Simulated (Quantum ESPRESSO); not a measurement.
# From contact to tunnelling: MgO(001) barriers between TiN(100) leads, part 4 of 5

Wanted: T at the Fermi level along a series, and its decay constant, for MgO(001) barriers between TiN(100) leads.

Quantum ESPRESSO 7.5; plane-wave DFT, PBE, PseudoDojo norm-conserving pseudopotentials.

So far. Step 7 (The open system, 3 layers): The run is unpolarised; a magnetic state was not tried, may lie lower and would change T. Step 7 (The open system, 3 layers): T goes from 0.0155 to 0.00264, a factor of 5.9.

## 8. Ground state, 4 layers

System of this step: 4 layers of MgO(001) between TiN(100) leads. The cell holds 32 atoms: 12 Ti, 12 N, 4 Mg and 4 O. Its edges and angles: a = 3.005 Å, b = 3.005 Å, c = 34.060 Å, α = 90.0°, β = 90.0°, γ = 90.0°. It derives from MgO. Regions: left lead, 12 atoms (6 Ti and 6 N); channel, 8 atoms (4 Mg and 4 O); right lead, 12 atoms (6 Ti and 6 N). The structure is stacked along c, and the current runs across the ab planes.

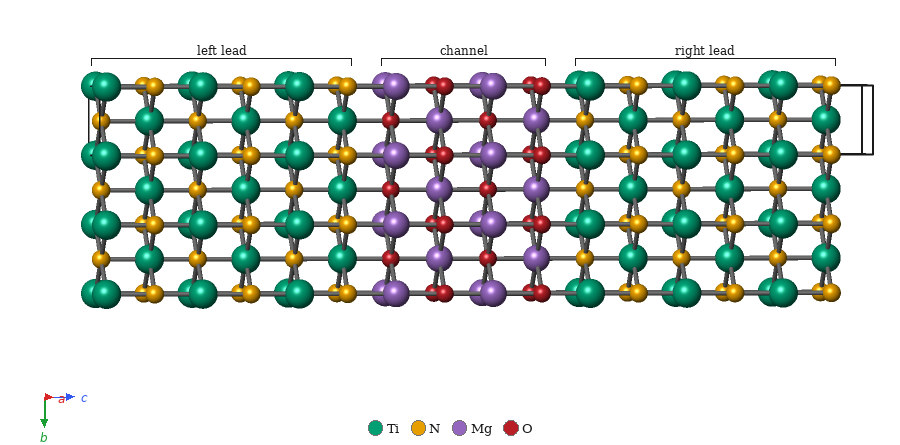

The cell of this step (titanium teal, nitrogen orange, magnesium purple, oxygen red). 1×3×1 cells are drawn. Some periodic images of atoms are drawn too.

j3.scf.in

```
&control
  prefix = 'j3.scf'
  outdir = './out'
  pseudo_dir = './pseudo'
  calculation = 'scf'
  tprnfor = .true.
/
&system
  ibrav = 0
  nat = 32
  ntyp = 4
  ecutwfc = 76
  ecutrho = 304
  occupations = 'smearing'
  smearing = 'mv'
  degauss = 0.01
/
&electrons
  conv_thr = 1e-07
  mixing_beta = 0.25
  electron_maxstep = 120
  mixing_mode = 'local-TF'
/
ATOMIC_SPECIES
  Ti  47.8670  Ti.dojo-sr-pbe-0.4.1-standard.upf
  N   14.0070  N.dojo-sr-pbe-0.4.1-standard.upf
  Mg  24.3050  Mg.dojo-sr-pbe-0.4.1-standard.upf
  O   15.9990  O.dojo-sr-pbe-0.4.1-standard.upf
CELL_PARAMETERS angstrom
  3.00520382004283 0.00000000000000 0.00000000000000
  0.00000000000000 3.00520382004283 0.00000000000000
  0.00000000000000 0.00000000000000 34.06014128719723
ATOMIC_POSITIONS crystal
  Ti  0.000000000000 0.000000000000 0.000000000000
  N   0.500000000000 0.500000000000 0.000000000000
  Ti  0.500000000000 0.500000000000 0.062389641372
  N   0.000000000000 0.000000000000 0.062389641372
  Ti  0.000000000000 0.000000000000 0.124779282745
  N   0.500000000000 0.500000000000 0.124779282745
  Ti  0.500000000000 0.500000000000 0.187168924117
  N   0.000000000000 0.000000000000 0.187168924117
  Ti  0.000000000000 0.000000000000 0.249558565489
  N   0.500000000000 0.500000000000 0.249558565489
  Ti  0.500000000000 0.500000000000 0.311948206862
  N   0.000000000000 0.000000000000 0.311948206862
  Mg  0.000000000000 0.000000000000 0.374558565489
  O   0.500000000000 0.500000000000 0.374558565489
  Mg  0.500000000000 0.500000000000 0.437389641372
  O   0.000000000000 0.000000000000 0.437389641372
  Mg  0.000000000000 0.000000000000 0.500220717255
  O   0.500000000000 0.500000000000 0.500220717255
  Mg  0.500000000000 0.500000000000 0.563051793138
  O   0.000000000000 0.000000000000 0.563051793138
  Ti  0.000000000000 0.000000000000 0.625662151766
  N   0.500000000000 0.500000000000 0.625662151766
  Ti  0.500000000000 0.500000000000 0.688051793138
  N   0.000000000000 0.000000000000 0.688051793138
  Ti  0.000000000000 0.000000000000 0.750441434511
  N   0.500000000000 0.500000000000 0.750441434511
  Ti  0.500000000000 0.500000000000 0.812831075883
  N   0.000000000000 0.000000000000 0.812831075883
  Ti  0.000000000000 0.000000000000 0.875220717255
  N   0.500000000000 0.500000000000 0.875220717255
  Ti  0.500000000000 0.500000000000 0.937610358628
  N   0.000000000000 0.000000000000 0.937610358628
K_POINTS automatic
  8 8 1 0 0 0
```

The run is started by

```bash
> OMP_NUM_THREADS=1 mpirun -n 8 pw.x -nk 4 -in j3.scf.in > j3.scf.out
```

Output:

```text
[banner, memory and clock lines left out]
Program PWSCF v.7.5 starts
[...]
Message from routine setup:
[...]
number of electrons       =       268.00
     number of Kohn-Sham states=          161
     kinetic-energy cutoff     =      76.0000  Ry
     charge density cutoff     =     304.0000  Ry
[...]
number of k points=    15  Marzari-Vanderbilt smearing, width (Ry)=  0.0100
[...]
Dense  grid:   185829 G-vectors     FFT dimensions: (  32,  32, 360)
[...]
Starting wfcs are  204 randomized atomic wfcs
[...]
estimated scf accuracy    <      11.31605169 Ry
[...]
estimated scf accuracy    <       5.75410310 Ry
[...]
estimated scf accuracy    <       0.73230005 Ry
[...]
estimated scf accuracy    <       0.52368179 Ry
[...]
estimated scf accuracy    <       0.54880644 Ry
[...]
estimated scf accuracy    <       0.27874285 Ry
[...]
estimated scf accuracy    <       0.25613249 Ry
[...]
estimated scf accuracy    <       0.17331535 Ry
[...]
estimated scf accuracy    <       0.07897999 Ry
[...]
estimated scf accuracy    <       0.05844965 Ry
[...]
estimated scf accuracy    <       0.01650641 Ry
[...]
estimated scf accuracy    <       0.00886016 Ry
[...]
estimated scf accuracy    <       0.01735644 Ry
[...]
estimated scf accuracy    <       0.00417458 Ry
[...]
estimated scf accuracy    <       0.00168188 Ry
[...]
estimated scf accuracy    <       0.00039394 Ry
[...]
estimated scf accuracy    <       0.00011351 Ry
[...]
estimated scf accuracy    <       0.00006632 Ry
[...]
estimated scf accuracy    <       0.00003149 Ry
[...]
estimated scf accuracy    <       0.00001463 Ry
[...]
estimated scf accuracy    <       0.00000244 Ry
[...]
estimated scf accuracy    <       0.00000155 Ry
[...]
estimated scf accuracy    <       0.00000016 Ry
[...]
the Fermi energy is    15.7660 ev
!    total energy              =   -2284.92252479 Ry
     estimated scf accuracy    <       0.00000010 Ry
     smearing contrib. (-TS)   =      -0.00074299 Ry
     internal energy E=F+TS    =   -2284.92178180 Ry
[...]
one-electron contribution =    -664.08388326 Ry
     hartree contribution      =     465.22198548 Ry
     xc contribution           =    -382.20959786 Ry
     ewald contribution        =   -1703.85028617 Ry
     convergence has been achieved in  24 iterations
[...]
Total force =     0.117345     Total SCF correction =     0.000771
[...]
```

It took 14 min on 8 MPI ranks of Arm Neoverse N1, shared host; peak memory 3.3 GiB.

Numbers from this step:

```
free energy  : -31087.9547 eV
Fermi energy : 15.77 eV
```

## 9. The open system, 4 layers

j3.cond.in

```
&inputcond
  outdir = './out'
  prefixt = 'j3.scf'
  tran_file = 'j3.cond.dat'
  bdl = 1.4142135624
  bds = 11.3337208820
  ikind = 1
  ewind = 4.0
  epsproj = 1e-05
  nz1 = 7
  energy0 = 0.4
  denergy = -0.4
/
15
  0.00000000 0.00000000 0.01562500
  0.00000000 0.12500000 0.06250000
  0.00000000 0.25000000 0.06250000
  0.00000000 0.37500000 0.06250000
  0.00000000 0.50000000 0.03125000
  0.12500000 0.12500000 0.06250000
  0.12500000 0.25000000 0.12500000
  0.12500000 0.37500000 0.12500000
  0.12500000 0.50000000 0.06250000
  0.25000000 0.25000000 0.06250000
  0.25000000 0.37500000 0.12500000
  0.25000000 0.50000000 0.06250000
  0.37500000 0.37500000 0.06250000
  0.37500000 0.50000000 0.06250000
  0.50000000 0.50000000 0.01562500
3
```

The run is started by

```bash
> OMP_NUM_THREADS=1 mpirun -n 8 pwcond.x -in j3.cond.in > j3.cond.out
```

Output:

```text
[banner, memory and clock lines left out]
Program PWCOND v.7.5 starts

          URL

     ./out/j3.scf.save/

     IMPORTANT: XC functional enforced from input :
     Exchange-correlation= PBE
                           (   1   4   3   4   0   0   0)
     Any further DFT definition will be discarded
     Please, verify this is what you really want

     Reading collected, re-writing distributed wavefunctions

===== INPUT FILE containing all the regions =====

     GEOMETRY:

     lattice parameter (alat)  =       5.6790  a.u.
[...]
T_tot    -0.40000      0.41379E-04

Note: The following floating-point exceptions are signalling: IEEE_UNDERFLOW_FLAG
Note: The following floating-point exceptions are signalling: IEEE_UNDERFLOW_FLAG
Note: The following floating-point exceptions are signalling: IEEE_UNDERFLOW_FLAG
Note: The following floating-point exceptions are signalling: IEEE_UNDERFLOW_FLAG
Note: The following floating-point exceptions are signalling: IEEE_UNDERFLOW_FLAG
Note: The following floating-point exceptions are signalling: IEEE_UNDERFLOW_FLAG
Note: The following floating-point exceptions are signalling: IEEE_UNDERFLOW_FLAG
Note: The following floating-point exceptions are signalling: IEEE_UNDERFLOW_FLAG
```

The job ended after 2.4 min (8 MPI ranks; peak memory 0.64 GiB).

This step gave:

```
transmission at the Fermi level, one spin : 6.91e-4
conductance                               : 6.91e-4 G₀
```

Per spin; mean over the k mesh across the current. The transmission, zone mean by energy, zero at the Fermi level:

```
energy (eV)  transmission, zone mean
     -0.400                   2.1e-5
      0.000                   6.9e-4
      0.400                  0.00214
```

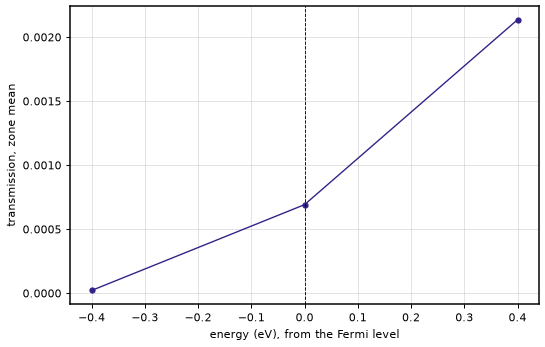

Transmission, zone mean, plotted against energy.

The run is unpolarised; a magnetic state was not tried, may lie lower and would change T.

T goes from 0.00264 to 6.9e-4, a factor of 3.8.

## 10. Self-consistent run, 5 layers

System of this step: 5 layers of MgO(001) between TiN(100) leads. The cell holds 36 atoms: 13 Ti, 13 N, 5 Mg and 5 O. Its edges and angles: a = 3.005 Å, b = 3.005 Å, c = 38.325 Å, α = 90.0°, β = 90.0°, γ = 90.0°. It derives from MgO. Regions: left lead, 12 atoms (6 Ti and 6 N); channel, 12 atoms (5 Mg, 5 O, 1 Ti and 1 N); right lead, 12 atoms (6 Ti and 6 N). The structure is stacked along c, and the current runs across the ab planes.

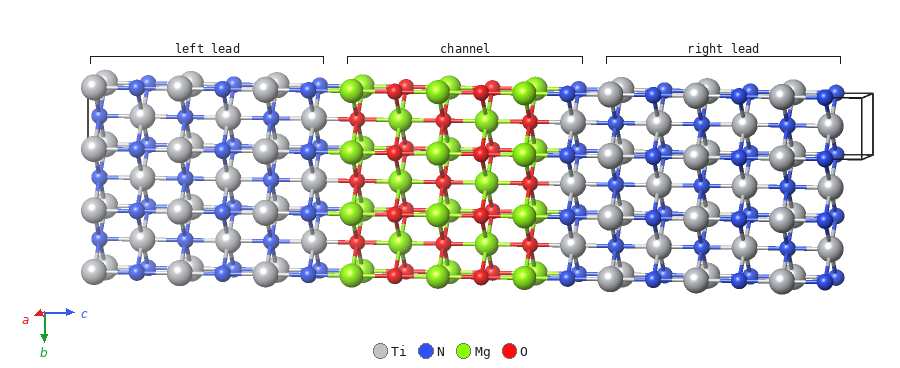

The cell of this step (titanium light grey, nitrogen blue, magnesium green, oxygen red). 1×3×1 cells are drawn. Some periodic images of atoms are drawn too.

j4.scf.in

```
&control
  prefix = 'j4.scf'
  outdir = './out'
  pseudo_dir = './pseudo'
  calculation = 'scf'
  tprnfor = .true.
/
&system
  ibrav = 0
  nat = 36
  ntyp = 4
  ecutwfc = 76
  ecutrho = 304
  occupations = 'smearing'
  smearing = 'mv'
  degauss = 0.01
/
&electrons
  conv_thr = 1e-07
  mixing_beta = 0.25
  electron_maxstep = 120
  mixing_mode = 'local-TF'
/
ATOMIC_SPECIES
  Ti  47.8670  Ti.dojo-sr-pbe-0.4.1-standard.upf
  N   14.0070  N.dojo-sr-pbe-0.4.1-standard.upf
  Mg  24.3050  Mg.dojo-sr-pbe-0.4.1-standard.upf
  O   15.9990  O.dojo-sr-pbe-0.4.1-standard.upf
CELL_PARAMETERS angstrom
  3.00520382004283 0.00000000000000 0.00000000000000
  0.00000000000000 3.00520382004283 0.00000000000000
  0.00000000000000 0.00000000000000 38.32517660899654
ATOMIC_POSITIONS crystal
  Ti  0.000000000000 0.000000000000 0.000000000000
  N   0.500000000000 0.500000000000 0.000000000000
  Ti  0.500000000000 0.500000000000 0.055446580760
  N   0.000000000000 0.000000000000 0.055446580760
  Ti  0.000000000000 0.000000000000 0.110893161520
  N   0.500000000000 0.500000000000 0.110893161520
  Ti  0.500000000000 0.500000000000 0.166339742281
  N   0.000000000000 0.000000000000 0.166339742281
  Ti  0.000000000000 0.000000000000 0.221786323041
  N   0.500000000000 0.500000000000 0.221786323041
  Ti  0.500000000000 0.500000000000 0.277232903801
  N   0.000000000000 0.000000000000 0.277232903801
  Mg  0.000000000000 0.000000000000 0.332875639193
  O   0.500000000000 0.500000000000 0.332875639193
  Mg  0.500000000000 0.500000000000 0.388714529216
  O   0.000000000000 0.000000000000 0.388714529216
  Mg  0.000000000000 0.000000000000 0.444553419240
  O   0.500000000000 0.500000000000 0.444553419240
  Mg  0.500000000000 0.500000000000 0.500392309263
  O   0.000000000000 0.000000000000 0.500392309263
  Mg  0.000000000000 0.000000000000 0.556231199287
  O   0.500000000000 0.500000000000 0.556231199287
  Ti  0.500000000000 0.500000000000 0.611873934679
  N   0.000000000000 0.000000000000 0.611873934679
  Ti  0.000000000000 0.000000000000 0.667320515439
  N   0.500000000000 0.500000000000 0.667320515439
  Ti  0.500000000000 0.500000000000 0.722767096199
  N   0.000000000000 0.000000000000 0.722767096199
  Ti  0.000000000000 0.000000000000 0.778213676959
  N   0.500000000000 0.500000000000 0.778213676959
  Ti  0.500000000000 0.500000000000 0.833660257719
  N   0.000000000000 0.000000000000 0.833660257719
  Ti  0.000000000000 0.000000000000 0.889106838480
  N   0.500000000000 0.500000000000 0.889106838480
  Ti  0.500000000000 0.500000000000 0.944553419240
  N   0.000000000000 0.000000000000 0.944553419240
K_POINTS automatic
  8 8 1 0 0 0
```

The run is started by

```bash
> OMP_NUM_THREADS=1 mpirun -n 8 pw.x -nk 4 -in j4.scf.in > j4.scf.out
```

Output:

```text
[banner, memory and clock lines left out]
Program PWSCF v.7.5 starts
[...]
Message from routine setup:
[...]
number of electrons       =       301.00
     number of Kohn-Sham states=          181
     kinetic-energy cutoff     =      76.0000  Ry
     charge density cutoff     =     304.0000  Ry
[...]
number of k points=    15  Marzari-Vanderbilt smearing, width (Ry)=  0.0100
[...]
Dense  grid:   208985 G-vectors     FFT dimensions: (  32,  32, 405)
[...]
Starting wfcs are  227 randomized atomic wfcs
[...]
estimated scf accuracy    <      12.96711294 Ry
[...]
estimated scf accuracy    <       6.52051558 Ry
[...]
estimated scf accuracy    <       0.75230213 Ry
[...]
estimated scf accuracy    <       0.60380073 Ry
[...]
estimated scf accuracy    <       0.63578365 Ry
[...]
estimated scf accuracy    <       0.31450683 Ry
[...]
estimated scf accuracy    <       0.27553252 Ry
[...]
estimated scf accuracy    <       0.21602595 Ry
[...]
estimated scf accuracy    <       0.09257706 Ry
[...]
estimated scf accuracy    <       0.05526996 Ry
[...]
estimated scf accuracy    <       0.05299520 Ry
[...]
estimated scf accuracy    <       0.03715360 Ry
[...]
estimated scf accuracy    <       0.06220513 Ry
[...]
estimated scf accuracy    <       0.00836096 Ry
[...]
estimated scf accuracy    <       0.01318156 Ry
[...]
estimated scf accuracy    <       0.00244634 Ry
[...]
estimated scf accuracy    <       0.00147140 Ry
[...]
estimated scf accuracy    <       0.00025888 Ry
[...]
estimated scf accuracy    <       0.00106935 Ry
[...]
estimated scf accuracy    <       0.00008916 Ry
[...]
estimated scf accuracy    <       0.00000968 Ry
[...]
estimated scf accuracy    <       0.00000441 Ry
[...]
estimated scf accuracy    <       0.00000330 Ry
[...]
estimated scf accuracy    <       0.00000102 Ry
[...]
estimated scf accuracy    <       0.00000163 Ry
[...]
estimated scf accuracy    <       0.00000016 Ry
[...]
estimated scf accuracy    <       0.00000011 Ry
[...]
the Fermi energy is    15.6413 ev
!    total energy              =   -2576.73866688 Ry
     estimated scf accuracy    <       0.00000005 Ry
     smearing contrib. (-TS)   =      -0.00187173 Ry
     internal energy E=F+TS    =   -2576.73679515 Ry
[...]
one-electron contribution =    -795.73424536 Ry
     hartree contribution      =     544.78564302 Ry
     xc contribution           =    -430.37072453 Ry
     ewald contribution        =   -1895.41746828 Ry
     convergence has been achieved in  28 iterations
[...]
Total force =     0.119366     Total SCF correction =     0.000649
[...]
```

It took 22 min on 8 MPI ranks; peak memory 4 GiB; 3 h of CPU time.

This step gave:

* free energy: -35058.3156 eV
* Fermi energy: 15.64 eV

## 11. The open system, 5 layers

j4.cond.in, as its differences from j3.cond.in of step 9:

```diff
@@ -2,6 +2,6 @@
   outdir = './out'
-  prefixt = 'j3.scf'
-  tran_file = 'j3.cond.dat'
+  prefixt = 'j4.scf'
+  tran_file = 'j4.cond.dat'
   bdl = 1.4142135624
-  bds = 11.3337208820
+  bds = 12.7529375393
   ikind = 1
```

The run is started by

```bash
> OMP_NUM_THREADS=1 mpirun -n 8 pwcond.x -in j4.cond.in > j4.cond.out
```

Output:

```text
[banner, memory and clock lines left out]
Program PWCOND v.7.5 starts

          URL

     ./out/j4.scf.save/

     IMPORTANT: XC functional enforced from input :
     Exchange-correlation= PBE
                           (   1   4   3   4   0   0   0)
     Any further DFT definition will be discarded
     Please, verify this is what you really want

     Reading collected, re-writing distributed wavefunctions

===== INPUT FILE containing all the regions =====

     GEOMETRY:

     lattice parameter (alat)  =       5.6790  a.u.
[...]
T_tot    -0.40000      0.31195E-05

Note: The following floating-point exceptions are signalling: IEEE_UNDERFLOW_FLAG
Note: The following floating-point exceptions are signalling: IEEE_UNDERFLOW_FLAG
Note: The following floating-point exceptions are signalling: IEEE_UNDERFLOW_FLAG
Note: The following floating-point exceptions are signalling: IEEE_UNDERFLOW_FLAG
Note: The following floating-point exceptions are signalling: IEEE_UNDERFLOW_FLAG
Note: The following floating-point exceptions are signalling: IEEE_UNDERFLOW_FLAG
Note: The following floating-point exceptions are signalling: IEEE_UNDERFLOW_FLAG
Note: The following floating-point exceptions are signalling: IEEE_UNDERFLOW_FLAG
```

Elapsed: 3 min, on 8 MPI ranks; peak memory 0.68 GiB; 24 min of CPU time.

Read from the output:

| Property | Result |
| --- | --- |
| transmission at the Fermi level, one spin | 1.97e-4 |
| conductance | 1.97e-4 G₀ |

Per spin; mean over the k mesh across the current. Table of transmission, zone mean by energy, zero at the Fermi level:

```
energy (eV)  transmission, zone mean
     -0.400                   1.6e-6
      0.000                   2.0e-4
      0.400                   7.2e-4
```

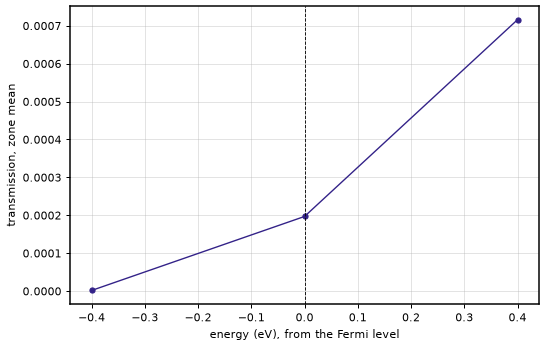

Transmission, zone mean against energy.

The run is unpolarised; a magnetic state was not tried, may lie lower and would change T.

T goes from 6.9e-4 to 2.0e-4, a factor of 3.5.

[end of part 4 of 5]

[Logs are printed without paths, hosts, clocks, repeated set-up lines and the standing remarks that a program may print on its own settings, such as how far it seeks lower states.]

[Hosts, paths, dates, database ids (printed as entryN), source tags and the programs' standing remarks are cut or masked in the printed files.]

[Maps of the electrostatic potential energy from the unnamed code leave out the sawtooth potential of an applied field or a dipole correction, so their vacuum need not be flat; planar profiles and work functions include it.]
